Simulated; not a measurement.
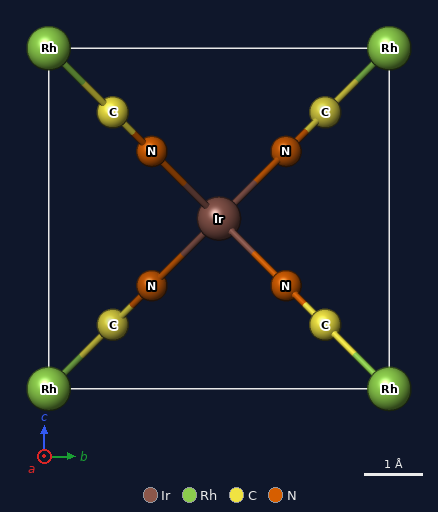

A crystal of IrRhC₄N₄ (a generated structure, set up in P-43m) (coarse preliminary run), before the relaxation. Style: ball-and-stick. Shown: the cell of the calculation, along the a axis.

All numbers below come from an electronic-structure code, DFT PBE, scalar-relativistic, plane waves, PAW.

Input
```yaml
crystal:
  lattice:
    - [5.88262189, 0.0, 0.0]
    - [0.0, 5.88262189, 0.0]
    - [0.0, 0.0, 5.88262189]
  atoms:
    - { symbol: Ir, position: [0.5, 0.5, 0.5], spin: 1.0 }
    - { symbol: Rh, position: [0.0, 0.0, 0.0], spin: 1.0 }
    - { symbol: C, position: [0.18814408, 0.18814408, 0.18814408] }
    - { symbol: C, position: [0.18814408, 0.81185592, 0.81185592] }
    - { symbol: C, position: [0.81185592, 0.18814408, 0.81185592] }
    - { symbol: C, position: [0.81185592, 0.81185592, 0.18814408] }
    - { symbol: "N", position: [0.3029738, 0.3029738, 0.3029738] }
    - { symbol: "N", position: [0.3029738, 0.6970262, 0.6970262] }
    - { symbol: "N", position: [0.6970262, 0.3029738, 0.6970262] }
    - { symbol: "N", position: [0.6970262, 0.6970262, 0.3029738] }
basis:
  ecutwfc: 420
kpoints:
  mp_grid: { grid: [4, 4, 4] }
hamiltonian:
  xc: pbe
scf:
  occupations: { method: gaussian, width: 0.1 }
  lower_state_search: "off"
output:
  forces: true
  stress: true
  eigenvalues: true
  populations: true
magnetization:
  spin_polarized: true
relax:
  adjacent_minimum: "off"
  f_tol: 0.04
  max_steps: 70
  cell: { stress_tol: 0.4 }
```

Launched with:
```bash
dft run input.yaml --threads 1 --pin off --max-ram 2560MiB --backend cpu --events-out ev --progress --plain --runs-dir out
```

Question: Where does the relaxation end?

Answer: The largest moves relative to the cell, 0.066 Å, are those of N7, N8, N9 and N10. N8 goes along [1 −1 −1]. Largest moves by element: N 0.066 Å, C 0.030 Å. Ir and Rh stay in place. The volume changes by −2.0 %, with a = b = c 5.883 → 5.842 Å (−0.7 %). Near-neighbour distances that change, for instance: Ir1–N10 2.008 → 1.928 Å, C3–N7 1.170 → 1.198 Å, Rh2–C3 1.917 → 1.934 Å. The space group stays P-43m (No. 215). Over 3 accepted moves (4 points after the start) the energy falls by 32.4 meV per atom. Largest force component: 1.9 eV/Å at the start, 0.00088 eV/Å at the end. Pressure: 1.34 GPa at the start and −0.13 GPa at the end. At 1 point the geometry stayed and the basis and grid were re-selected for the new cell (energy shift of 0.8 meV per atom at most each time). The program noted that the starting moments weren't kept. The run may lie on a higher electronic state than the lowest, so the end point isn't shown to be the ground-state structure. The run took 110 s on 1 thread of Intel(R) Xeon(R) Platinum 8259CL CPU @ 2.50GHz (Skylake/Cascade Lake), with other jobs on the host, peak memory 0.57 GiB.

Final geometry:

```
Ir Rh C N
1.0
     5.84226    0.00000    0.00000
     0.00000    5.84226    0.00000
     0.00000    0.00000    5.84226
Ir Rh C N
1 1 4 4
Direct
  0.50000 0.50000 0.50000
  0.00000 0.00000 0.00000
  0.19113 0.19113 0.19113
  0.19113 0.80887 0.80887
  0.80887 0.19113 0.80887
  0.80887 0.80887 0.19113
  0.30949 0.30949 0.30949
  0.30949 0.69051 0.69051
  0.69051 0.30949 0.69051
  0.69051 0.69051 0.30949
```

After the run, drawn alike:

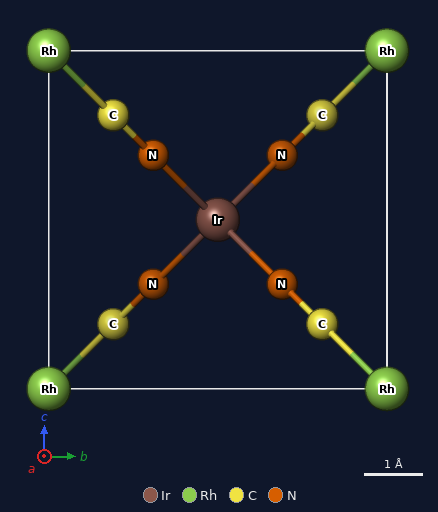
